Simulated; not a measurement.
System: N on a slab of content Ag.

Structure:
```
CELL_PARAMETERS angstrom
2.86870 0.00000 0.00000
-1.43440 2.48440 0.00000
0.00000 0.00000 28.69560
ATOMIC_POSITIONS crystal
Ag 0.00000 0.00000 0.29621
Ag 0.66667 0.33333 0.37769
Ag 0.33333 0.66667 0.45916
Ag 0.66667 0.33333 0.54028
Ag 0.33333 0.66667 0.62123
Ag 0.00000 0.00000 0.70186
```

Input of one of the runs behind the figure:
```
crystal:
  lattice:
    - [2.8687411796, 0.0, 0.0]
    - [-1.4343705898, 2.4844027384, 0.0]
    - [0.0, 0.0, 30.6956359117]
  atoms:
    - { symbol: Ag, position: [0.0, 0.0, 0.276912328] }
    - { symbol: Ag, position: [0.6666666667, 0.3333333333, 0.3530789103] }
    - { symbol: Ag, position: [0.3333333333, 0.6666666667, 0.4292454927] }
    - { symbol: Ag, position: [0.6666666667, 0.3333333333, 0.5050781506] }
    - { symbol: Ag, position: [0.3333333333, 0.6666666667, 0.5807548467] }
    - { symbol: Ag, position: [0.0, 0.0, 0.6561292368] }
    - { symbol: "N", position: [0.3333333333, 0.6666666667, 0.7017383261] }
basis:
  ecutwfc: 420
kpoints:
  mp_grid: { grid: [12, 12, 1] }
hamiltonian:
  xc: pbesol
scf:
  occupations: { method: gaussian, width: 0.1 }
output:
  forces: true
  eigenvalues: true
relax:
  adjacent_minimum: "off"
  f_tol: 0.03
  max_steps: 70
  constraints: [{ sites: [0, 1, 2] }]
efield:
  axis: 3
  dipole_correction: true
  ramp_width: 0.04
```

Run as:
```bash
dft run input.yaml --threads 2 --pin off --max-ram 5120MiB --backend cpu --events-out ev --progress --plain --runs-dir out
```

Method: adsorption at several starting sites on a slab cut from the named crystal, one adsorbate a surface cell, the lower planes held, the adsorption energy counts from the clean slab and the free, spin-polarised adsorbate, negative where bound, plane waves with PAW datasets, Γ-centred k mesh. Level: PBEsol, no spin polarisation.

- crystal formula: Ag
- crystal space group number: 166
- Miller index h: 0
- Miller index k: 0
- Miller index l: 1
- top plane: Ag
- bottom plane: Ag
- planes: 6
- surface cell: (1, 1)
- slab thickness as cut: 11.7 Å
- vacuum: 17 Å
- surface area: 7.127 Å²
- wave cutoff: 420 eV
- k mesh: 12×12×1
- occupations: Gaussian
- smearing width: 0.1 eV
- boundary: dipole corrected
- adsorbate: N

Sites are named by a rule of distances and placed in fractions of the cell vectors a and b; the slab's top layers relax too; key: 1 = top site at (0.00, 0.00); 2 = hollow site at (0.33, 0.67); 3 = bridge site at (0.50, 0.00).

Describe the result: the adsorption energy of each starting site.

The adsorbate slid sideways from no. 3 (by 0.8 Å). Among these starts the lowest is no. 3, at −1.598 eV; the next, no. 2, is 0.065 eV higher.

```
starting site  adsorption energy (eV)  height over highest slab atom (Å)  lateral move (Å)  dipole change (e Å)
        no. 1                  -0.561                              1.983              0.00               -0.129
        no. 2                  -1.533                              1.259              0.00               -0.106
        no. 3                  -1.598                              1.242              0.79               -0.103
```

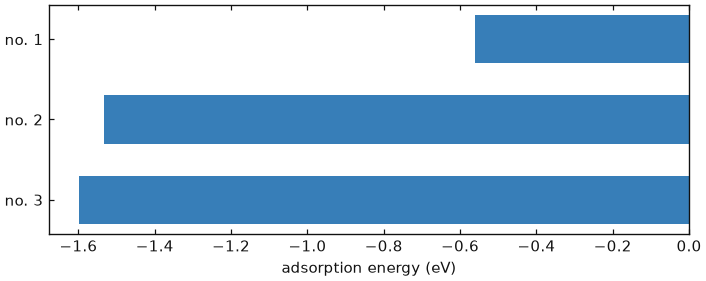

Limits of the calculation: no spin polarisation, a magnetic state may lie lower; open-shell adsorbate run without spin; xc potential rough in thin density.

Time and hardware: 4 timed runs behind this (PBEsol relaxation; inputs of 6 to 7 atoms) needed 20 s to 5.6 min of wall time each, on 2 threads of AMD EPYC 7R43 (Zen 3) or Intel Xeon 6975P-C (Granite Rapids). The hosts were shared with other jobs. The program was a development build.
